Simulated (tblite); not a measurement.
## Geometry relaxation of C$_{3}$H$_{7}$ClOSi (part 1 of 2)

The run: geometry relaxation of C$_{3}$H$_{7}$ClOSi. Method and program: GFN2-xTB geometry optimisation, gas phase (tblite 0.8.0).

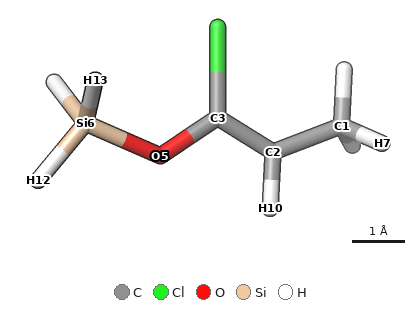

Fig. 1: The starting structure (stick view, seen at a tilt; atoms are numbered from 1 in the order of the input). Bond lengths as drawn: C–C 1.32 to 1.50 Å, C–Cl 1.76 Å, C–H 1.09 to 1.10 Å, C–O 1.40 Å, H–Si 1.48 to 1.49 Å and O–Si 1.66 Å.

Input:
```
{"job": {"kind": "relax", "xc": "GFN2-xTB", "basis": "xTB"}, "charge": 0, "multiplicity": 1}
C      2.546800     0.090200    -0.028800
C      1.161000    -0.426800     0.239300
C     -0.012300     0.108600    -0.060900
Cl    -0.082900     1.640600    -0.916900
O     -1.156800    -0.597800     0.324500
Si    -2.721100    -0.118800     0.033700
H      3.077100     0.230900     0.911900
H      3.098200    -0.626600    -0.629300
H      2.554600     1.045000    -0.556400
H      1.146600    -1.384800     0.781500
H     -2.970900    -0.003300    -1.424300
H     -3.650300    -1.137100     0.592000
H     -2.994400     1.180300     0.716000
```

The first line tells a small driver script what to run in tblite; the rest is the geometry in Å.

Run as:
```bash
OMP_NUM_THREADS=1 python <driver script> task.json out
```

Output:
```
step      E/eV     max force
  0    -554.34664    2.062
  1    -554.44528    1.256
  2    -554.51873    0.952
  3    -554.54456    0.449
  4    -554.56212    0.397
  5    -554.57281    0.363
  6    -554.59287    0.521
  7    -554.60849    0.468
  8    -554.62035    0.257
  9    -554.62744    0.221
 10    -554.63274    0.254
 11    -554.63701    0.207
 12    -554.63995    0.127
 13    -554.64153    0.087
 14    -554.64271    0.089
 15    -554.64374    0.094
 16    -554.64436    0.055
 17    -554.64463    0.044
 18    -554.64479    0.030
 19    -554.64494    0.034
 20    -554.64506    0.030
 21    -554.64513    0.025
 22    -554.64517    0.017
 23    -554.64520    0.020
 24    -554.64524    0.021
 25    -554.64529    0.021
 26    -554.64533    0.018
 27    -554.64536    0.013
 28    -554.64539    0.013
 29    -554.64541    0.014
 30    -554.64543    0.011
 31    -554.64544    0.007
```

Trajectory as extended XYZ (Å, eV, eV/Å), 32 frames, from step=0 to step=31:
```
13
Properties=species:S:1:pos:R:3:forces:R:3 step=0 energy=-554.34664
C     2.5468    0.0902   -0.0288   -0.3650   0.2920  -0.0730
C     1.1610   -0.4268    0.2393    0.6560  -0.4970   0.3510
C    -0.0123    0.1086   -0.0609   -0.7830  -0.9670   0.5110
Cl   -0.0829    1.6406   -0.9169   -0.5020  -0.6800   0.3770
O    -1.1568   -0.5978    0.3245    0.6170   1.7120  -0.9700
Si   -2.7211   -0.1188    0.0337   -0.4070   0.1840   0.0460
H     3.0771    0.2309    0.9119   -0.0270  -0.0970   0.0220
H     3.0982   -0.6266   -0.6293    0.0280  -0.1240   0.0060
H     2.5546    1.0450   -0.5564   -0.1940  -0.1150   0.0450
H     1.1466   -1.3848    0.7815   -0.1150   0.4970  -0.3050
H    -2.9709   -0.0033   -1.4243    0.1870   0.0030   0.3570
H    -3.6503   -1.1371    0.5920    0.7000   0.1910  -0.1080
H    -2.9944    1.1803    0.7160    0.2050  -0.4000  -0.2570
13
Properties=species:S:1:pos:R:3:forces:R:3 step=1 energy=-554.44528
C     2.5416    0.0944   -0.0299   -0.0300   0.0020  -0.0050
C     1.1703   -0.4339    0.2444   -0.3420   0.1430  -0.0240
C    -0.0235    0.0948   -0.0537    0.5780  -0.6750   0.3610
Cl   -0.0901    1.6309   -0.9115   -0.4490  -0.5930   0.3280
O    -1.1480   -0.5734    0.3107   -0.1770   1.0790  -0.6190
Si   -2.7269   -0.1161    0.0343   -0.1620   0.2010  -0.0340
H     3.0768    0.2295    0.9122   -0.0430  -0.0670  -0.0400
H     3.0986   -0.6284   -0.6292   -0.0400   0.0060   0.0700
H     2.5518    1.0434   -0.5558   -0.2220   0.0280  -0.0300
H     1.1449   -1.3777    0.7771   -0.0320   0.0570  -0.0520
H    -2.9682   -0.0032   -1.4192    0.1490   0.0080   0.2620
H    -3.6403   -1.1343    0.5904    0.6140   0.0740  -0.0400
H    -2.9915    1.1746    0.7123    0.1570  -0.2640  -0.1780
13
Properties=species:S:1:pos:R:3:forces:R:3 step=2 energy=-554.51873
C     2.5370    0.0975   -0.0308    0.0760  -0.1880   0.0440
C     1.1686   -0.4355    0.2474    0.4670  -0.1170   0.0990
C    -0.0171    0.0677   -0.0392    0.3020   0.6350  -0.3580
Cl   -0.1067    1.6088   -0.8993   -0.2660  -0.3410   0.1890
O    -1.1460   -0.5283    0.2849   -0.9520   0.0040  -0.0180
Si   -2.7353   -0.1091    0.0340    0.1570   0.2180  -0.1800
H     3.0754    0.2268    0.9114   -0.0630  -0.0250  -0.0600
H     3.0979   -0.6295   -0.6274   -0.1010   0.0820   0.0850
H     2.5442    1.0429   -0.5560   -0.2150   0.1110  -0.0690
H     1.1429   -1.3711    0.7726    0.0550  -0.3140   0.1640
H    -2.9625   -0.0030   -1.4088    0.0580   0.0260   0.0300
H    -3.6175   -1.1305    0.5883    0.4360  -0.1410   0.0820
H    -2.9854    1.1638    0.7051    0.0460   0.0500  -0.0070
13
Properties=species:S:1:pos:R:3:forces:R:3 step=3 energy=-554.54456
C     2.5367    0.0959   -0.0304    0.1470  -0.0230  -0.0030
C     1.1762   -0.4383    0.2500   -0.1260  -0.0310   0.0330
C    -0.0132    0.0706   -0.0411    0.2640   0.3170  -0.1780
Cl   -0.1140    1.5991   -0.8939   -0.2030  -0.1700   0.0940
O    -1.1582   -0.5178    0.2787   -0.3040  -0.0560   0.0210
Si   -2.7351   -0.1046    0.0314   -0.0050   0.1950  -0.1670
H     3.0742    0.2259    0.9105   -0.0190  -0.0070  -0.0240
H     3.0964   -0.6287   -0.6258   -0.0410   0.0330   0.0300
H     2.5395    1.0442   -0.5570   -0.2050   0.0240  -0.0210
H     1.1432   -1.3736    0.7737    0.0690  -0.3270   0.1750
H    -2.9604   -0.0026   -1.4061    0.0170   0.0440  -0.0820
H    -3.6063   -1.1315    0.5889    0.4020  -0.1510   0.0880
H    -2.9834    1.1620    0.7034    0.0040   0.1510   0.0350
13
Properties=species:S:1:pos:R:3:forces:R:3 step=4 energy=-554.56212
C     2.5390    0.0957   -0.0306   -0.0240   0.0070   0.0130
C     1.1781   -0.4420    0.2531   -0.1650  -0.0750   0.0440
C    -0.0070    0.0755   -0.0440   -0.0880  -0.0060   0.0040
Cl   -0.1247    1.5875   -0.8875   -0.1220   0.0700  -0.0400
O    -1.1689   -0.5072    0.2723    0.2500  -0.0920   0.0450
Si   -2.7369   -0.0967    0.0262   -0.0780   0.1400  -0.0920
H     3.0731    0.2248    0.9095    0.0320   0.0220   0.0230
H     3.0948   -0.6280   -0.6243    0.0230  -0.0150  -0.0350
H     2.5313    1.0449   -0.5578   -0.1710  -0.0130   0.0010
H     1.1446   -1.3811    0.7774    0.0540  -0.1940   0.1040
H    -2.9582   -0.0013   -1.4054   -0.0320   0.0680  -0.2130
H    -3.5880   -1.1350    0.5910    0.3600  -0.1450   0.0830
H    -2.9815    1.1634    0.7024   -0.0390   0.2340   0.0630
13
Properties=species:S:1:pos:R:3:forces:R:3 step=5 energy=-554.57281
C     2.5392    0.0952   -0.0303   -0.1130   0.0170   0.0170
C     1.1778   -0.4456    0.2559   -0.1850  -0.0810   0.0390
C    -0.0053    0.0783   -0.0458   -0.1160  -0.2060   0.1170
Cl   -0.1331    1.5820   -0.8845   -0.0710   0.1960  -0.1100
O    -1.1715   -0.5025    0.2693    0.3080  -0.1080   0.0550
Si   -2.7389   -0.0897    0.0217   -0.0220   0.0920  -0.0300
H     3.0730    0.2246    0.9093    0.0440   0.0360   0.0290
H     3.0942   -0.6278   -0.6241    0.0400  -0.0210  -0.0540
H     2.5236    1.0454   -0.5584   -0.1460  -0.0540   0.0260
H     1.1463   -1.3886    0.7812    0.0310  -0.0620   0.0330
H    -2.9575    0.0007   -1.4087   -0.0510   0.0790  -0.2450
H    -3.5709   -1.1396    0.5936    0.3340  -0.1240   0.0710
H    -2.9810    1.1681    0.7029   -0.0530   0.2350   0.0520
13
Properties=species:S:1:pos:R:3:forces:R:3 step=6 energy=-554.59287
C     2.5367    0.0939   -0.0291   -0.2060  -0.0200   0.0320
C     1.1745   -0.4549    0.2624   -0.0710  -0.0610   0.0180
C    -0.0032    0.0799   -0.0469   -0.1990  -0.4180   0.2380
Cl   -0.1514    1.5760   -0.8812    0.0420   0.3000  -0.1670
O    -1.1738   -0.4967    0.2651    0.2450  -0.1200   0.0620
Si   -2.7417   -0.0738    0.0122    0.1010   0.0050   0.0610
H     3.0736    0.2252    0.9094    0.0250   0.0540  -0.0050
H     3.0937   -0.6275   -0.6245    0.0200   0.0140  -0.0480
H     2.5047    1.0449   -0.5589   -0.1000  -0.1170   0.0670
H     1.1502   -1.4043    0.7893   -0.0250   0.1540  -0.0820
H    -2.9573    0.0066   -1.4210   -0.0650   0.0950  -0.1920
H    -3.5289   -1.1516    0.6006    0.2890  -0.0450   0.0270
H    -2.9814    1.1830    0.7048   -0.0570   0.1590  -0.0110
13
Properties=species:S:1:pos:R:3:forces:R:3 step=7 energy=-554.60849
C     2.5315    0.0915   -0.0273   -0.1850  -0.0400   0.0310
C     1.1710   -0.4637    0.2681    0.0060  -0.0140  -0.0110
C    -0.0041    0.0760   -0.0447   -0.1740  -0.3770   0.2160
Cl   -0.1663    1.5758   -0.8812    0.1350   0.2220  -0.1210
O    -1.1739   -0.4953    0.2634    0.0780  -0.1340   0.0710
Si   -2.7416   -0.0598    0.0047    0.1620  -0.0540   0.0880
H     3.0743    0.2267    0.9090   -0.0150   0.0560  -0.0450
H     3.0932   -0.6265   -0.6255   -0.0210   0.0510  -0.0240
H     2.4863    1.0426   -0.5582   -0.0690  -0.1480   0.0880
H     1.1533   -1.4162    0.7954   -0.0670   0.2510  -0.1330
H    -2.9583    0.0135   -1.4349   -0.0540   0.1000  -0.0550
H    -3.4870   -1.1631    0.6072    0.2470   0.0400  -0.0190
H    -2.9827    1.1989    0.7063   -0.0430   0.0480  -0.0850
13
Properties=species:S:1:pos:R:3:forces:R:3 step=8 energy=-554.62035
C     2.5249    0.0887   -0.0253   -0.0960  -0.0470   0.0220
C     1.1679   -0.4702    0.2719    0.0370   0.0370  -0.0360
C    -0.0073    0.0681   -0.0402   -0.0910  -0.1650   0.0970
Cl   -0.1749    1.5795   -0.8833    0.1830   0.0310  -0.0130
O    -1.1733   -0.4984    0.2644   -0.0760  -0.1330   0.0720
Si   -2.7385   -0.0499    0.0002    0.1500  -0.0600   0.0560
H     3.0744    0.2289    0.9078   -0.0530   0.0450  -0.0620
H     3.0922   -0.6245   -0.6266   -0.0590   0.0650  -0.0010
H     2.4707    1.0383   -0.5561   -0.0540  -0.1140   0.0720
H     1.1546   -1.4217    0.7982   -0.0880   0.2140  -0.1120
H    -2.9602    0.0207   -1.4466   -0.0280   0.0970   0.0950
H    -3.4501   -1.1713    0.6121    0.1930   0.0840  -0.0430
H    -2.9847    1.2124    0.7059   -0.0170  -0.0550  -0.1460
13
Properties=species:S:1:pos:R:3:forces:R:3 step=9 energy=-554.62744
C     2.5199    0.0864   -0.0238   -0.0150  -0.0300   0.0060
C     1.1661   -0.4725    0.2729    0.0110   0.0610  -0.0440
C    -0.0110    0.0612   -0.0362   -0.0130   0.0290  -0.0130
Cl   -0.1751    1.5825   -0.8849    0.1740  -0.1170   0.0700
O    -1.1735   -0.5038    0.2669   -0.1130  -0.1120   0.0630
Si   -2.7341   -0.0461   -0.0011    0.0960  -0.0240   0.0030
H     3.0735    0.2311    0.9060   -0.0650   0.0300  -0.0430
H     3.0906   -0.6223   -0.6274   -0.0690   0.0460   0.0020
H     2.4618    1.0338   -0.5536   -0.0520  -0.0430   0.0320
H     1.1535   -1.4207    0.7977   -0.0850   0.1000  -0.0500
H    -2.9619    0.0264   -1.4509   -0.0070   0.0900   0.1680
H    -3.4279   -1.1740    0.6138    0.1360   0.0640  -0.0310
H    -2.9863    1.2185    0.7029    0.0020  -0.0950  -0.1620
13
Properties=species:S:1:pos:R:3:forces:R:3 step=10 energy=-554.63274
C     2.5159    0.0845   -0.0228    0.0320   0.0040  -0.0130
C     1.1646   -0.4727    0.2727   -0.0250   0.0500  -0.0310
C    -0.0143    0.0561   -0.0333    0.0300   0.1430  -0.0800
Cl   -0.1714    1.5825   -0.8847    0.1340  -0.1870   0.1080
O    -1.1745   -0.5098    0.2700   -0.0590  -0.0730   0.0430
Si   -2.7293   -0.0442   -0.0018    0.0340   0.0050  -0.0320
H     3.0716    0.2332    0.9040   -0.0590   0.0160  -0.0050
H     3.0882   -0.6200   -0.6280   -0.0590   0.0090  -0.0080
H     2.4548    1.0298   -0.5512   -0.0480   0.0350  -0.0140
H     1.1510   -1.4175    0.7961   -0.0730  -0.0180   0.0140
H    -2.9633    0.0322   -1.4505    0.0060   0.0820   0.1690
H    -3.4103   -1.1744    0.6142    0.0740   0.0170  -0.0060
H    -2.9874    1.2208    0.6975    0.0120  -0.0840  -0.1470
13
Properties=species:S:1:pos:R:3:forces:R:3 step=11 energy=-554.63701
C     2.5127    0.0832   -0.0222    0.0380   0.0380  -0.0280
C     1.1630   -0.4723    0.2721   -0.0440   0.0100  -0.0030
C    -0.0169    0.0536   -0.0317    0.0480   0.1510  -0.0860
Cl   -0.1660    1.5790   -0.8826    0.0830  -0.1640   0.0950
O    -1.1758   -0.5152    0.2729    0.0260  -0.0230   0.0170
Si   -2.7248   -0.0424   -0.0028   -0.0060  -0.0030  -0.0300
H     3.0689    0.2353    0.9024   -0.0440   0.0060   0.0300
H     3.0852   -0.6180   -0.6288   -0.0390  -0.0240  -0.0220
H     2.4478    1.0271   -0.5494   -0.0360   0.0900  -0.0480
H     1.1473   -1.4150    0.7949   -0.0610  -0.0930   0.0540
H    -2.9643    0.0388   -1.4472    0.0090   0.0750   0.1090
H    -3.3936   -1.1746    0.6146    0.0140  -0.0300   0.0190
H    -2.9880    1.2211    0.6901    0.0120  -0.0340  -0.1080
13
Properties=species:S:1:pos:R:3:forces:R:3 step=12 energy=-554.63995
C     2.5107    0.0831   -0.0223    0.0130   0.0530  -0.0310
C     1.1613   -0.4724    0.2719   -0.0250  -0.0340   0.0240
C    -0.0181    0.0537   -0.0318    0.0490   0.0690  -0.0410
Cl   -0.1610    1.5734   -0.8792    0.0380  -0.0700   0.0420
O    -1.1762   -0.5187    0.2747    0.0800   0.0190  -0.0070
Si   -2.7215   -0.0411   -0.0040   -0.0120  -0.0380   0.0050
H     3.0662    0.2369    0.9018   -0.0310   0.0020   0.0400
H     3.0822   -0.6171   -0.6298   -0.0240  -0.0330  -0.0270
H     2.4418    1.0267   -0.5490   -0.0200   0.0980  -0.0550
H     1.1435   -1.4147    0.7949   -0.0490  -0.1020   0.0580
H    -2.9648    0.0451   -1.4428    0.0030   0.0690   0.0240
H    -3.3803   -1.1753    0.6153   -0.0280  -0.0580   0.0330
H    -2.9882    1.2209    0.6826    0.0070   0.0240  -0.0650
13
Properties=species:S:1:pos:R:3:forces:R:3 step=13 energy=-554.64153
C     2.5098    0.0839   -0.0229   -0.0120   0.0420  -0.0220
C     1.1604   -0.4732    0.2724    0.0100  -0.0520   0.0340
C    -0.0176    0.0549   -0.0325    0.0420  -0.0210   0.0090
Cl   -0.1580    1.5691   -0.8767    0.0170   0.0190  -0.0080
O    -1.1753   -0.5198    0.2753    0.0760   0.0350  -0.0170
Si   -2.7200   -0.0411   -0.0045    0.0000  -0.0590   0.0340
H     3.0641    0.2378    0.9022   -0.0270   0.0040   0.0230
H     3.0802   -0.6172   -0.6307   -0.0200  -0.0160  -0.0200
H     2.4382    1.0284   -0.5499   -0.0090   0.0670  -0.0390
H     1.1405   -1.4164    0.7959   -0.0380  -0.0680   0.0390
H    -2.9650    0.0497   -1.4402   -0.0010   0.0610  -0.0250
H    -3.3737   -1.1768    0.6163   -0.0420  -0.0610   0.0340
H    -2.9881    1.2212    0.6775    0.0030   0.0480  -0.0410
13
Properties=species:S:1:pos:R:3:forces:R:3 step=14 energy=-554.64271
C     2.5090    0.0853   -0.0238   -0.0240   0.0200  -0.0100
C     1.1602   -0.4748    0.2734    0.0410  -0.0510   0.0310
C    -0.0163    0.0555   -0.0329    0.0310  -0.0730   0.0400
Cl   -0.1557    1.5665   -0.8751    0.0100   0.0720  -0.0380
O    -1.1737   -0.5198    0.2754    0.0420   0.0340  -0.0170
Si   -2.7189   -0.0423   -0.0042    0.0080  -0.0550   0.0420
H     3.0622    0.2384    0.9028   -0.0230   0.0090  -0.0030
H     3.0784   -0.6175   -0.6317   -0.0190   0.0090  -0.0100
H     2.4356    1.0308   -0.5512   -0.0040   0.0200  -0.0140
H     1.1378   -1.4189    0.7974   -0.0230  -0.0270   0.0160
H    -2.9651    0.0540   -1.4389   -0.0010   0.0500  -0.0370
H    -3.3701   -1.1791    0.6176   -0.0420  -0.0530   0.0300
H    -2.9879    1.2223    0.6732    0.0040   0.0450  -0.0290
13
Properties=species:S:1:pos:R:3:forces:R:3 step=15 energy=-554.64374
C     2.5080    0.0868   -0.0247   -0.0230  -0.0060   0.0040
C     1.1607   -0.4771    0.2748    0.0510  -0.0340   0.0200
C    -0.0144    0.0551   -0.0327    0.0180  -0.0770   0.0430
Cl   -0.1530    1.5656   -0.8743    0.0100   0.0820  -0.0440
O    -1.1715   -0.5197    0.2755   -0.0030   0.0220  -0.0130
Si   -2.7177   -0.0444   -0.0032    0.0030  -0.0310   0.0300
H     3.0598    0.2392    0.9033   -0.0150   0.0140  -0.0260
H     3.0763   -0.6175   -0.6328   -0.0140   0.0330  -0.0010
H     2.4331    1.0334   -0.5527   -0.0050  -0.0270   0.0120
H     1.1349   -1.4219    0.7992    0.0000   0.0060  -0.0010
H    -2.9652    0.0589   -1.4382    0.0030   0.0330  -0.0210
H    -3.3678   -1.1822    0.6195   -0.0330  -0.0380   0.0210
H    -2.9877    1.2242    0.6686    0.0070   0.0230  -0.0230
13
Properties=species:S:1:pos:R:3:forces:R:3 step=16 energy=-554.64436
C     2.5071    0.0877   -0.0252   -0.0120  -0.0200   0.0110
C     1.1616   -0.4790    0.2760    0.0300  -0.0140   0.0080
C    -0.0128    0.0537   -0.0320    0.0050  -0.0360   0.0220
Cl   -0.1507    1.5664   -0.8746    0.0140   0.0470  -0.0250
O    -1.1700   -0.5197    0.2755   -0.0270   0.0110  -0.0070
Si   -2.7169   -0.0464   -0.0020   -0.0110  -0.0070   0.0100
H     3.0580    0.2401    0.9031   -0.0020   0.0180  -0.0280
H     3.0747   -0.6169   -0.6336   -0.0030   0.0370  -0.0010
H     2.4315    1.0347   -0.5534   -0.0110  -0.0450   0.0220
H     1.1329   -1.4239    0.8004    0.0200   0.0120  -0.0050
H    -2.9653    0.0629   -1.4380    0.0080   0.0180   0.0030
H    -3.3672   -1.1850    0.6211   -0.0210  -0.0210   0.0110
H    -2.9875    1.2258    0.6651    0.0110   0.0020  -0.0200
```
